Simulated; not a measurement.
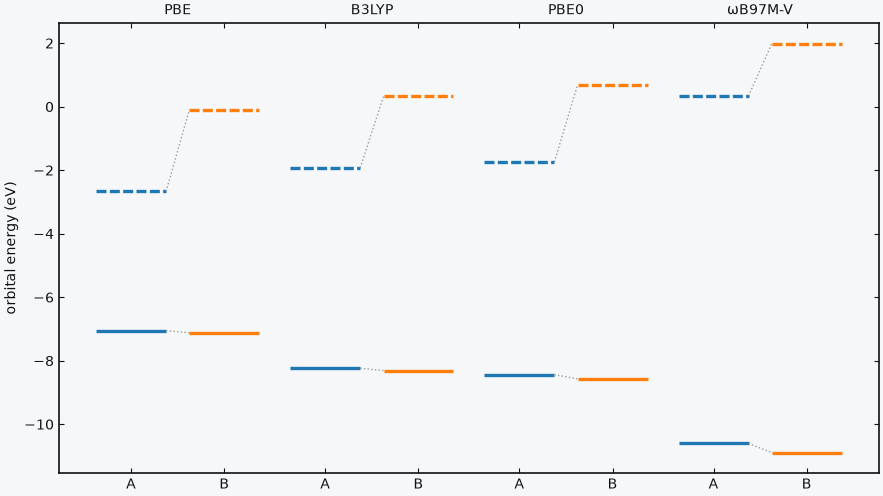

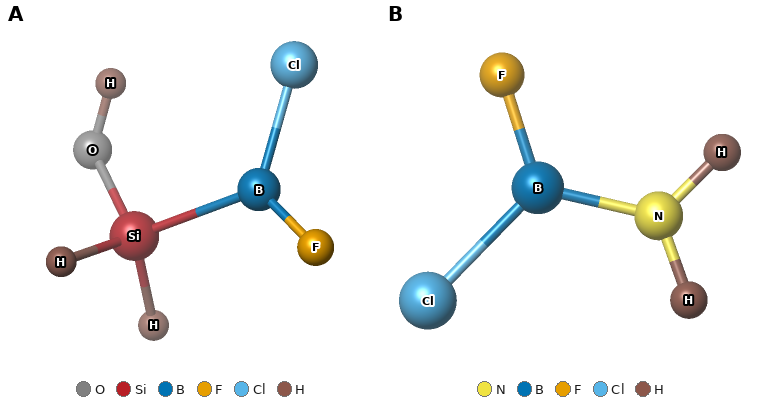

One change: A, BSiH₃OClF (SMILES O[SiH2]B(F)Cl), becomes B, BNH₂ClF (SMILES NB(F)Cl). SiH₃O (bound through Si) on B is replaced by NH₂. HOMO (solid) and LUMO (dashed) computed in def2-TZVPP at PBE0-D4/def2-TZVP geometries, both minima by their frequencies, gas phase. Empty levels above zero depend strongly on the basis.

Question: What does the change do to HOMO and LUMO?

Answer: PBE: the HOMO falls by 0.07 eV, the LUMO rises by 2.57 eV, and the separation goes from 4.38 to 7.03 eV. B3LYP: the HOMO falls by 0.07 eV, the LUMO rises by 2.25 eV, and the separation goes from 6.31 to 8.63 eV. PBE0: the HOMO falls by 0.14 eV, the LUMO rises by 2.44 eV, and the separation goes from 6.70 to 9.27 eV. ωB97M-V: the HOMO falls by 0.29 eV, the LUMO rises by 1.65 eV, and the separation goes from 10.94 to 12.88 eV.

Question: Do the functionals agree on the effect?

Answer: They agree on the direction for both levels; the HOMO shift lies between −0.29 and −0.07 eV and the LUMO shift between 1.65 and 2.57 eV, while the separations themselves differ by up to 6.6 eV between functionals.

Note: one conformer of each flexible molecule.
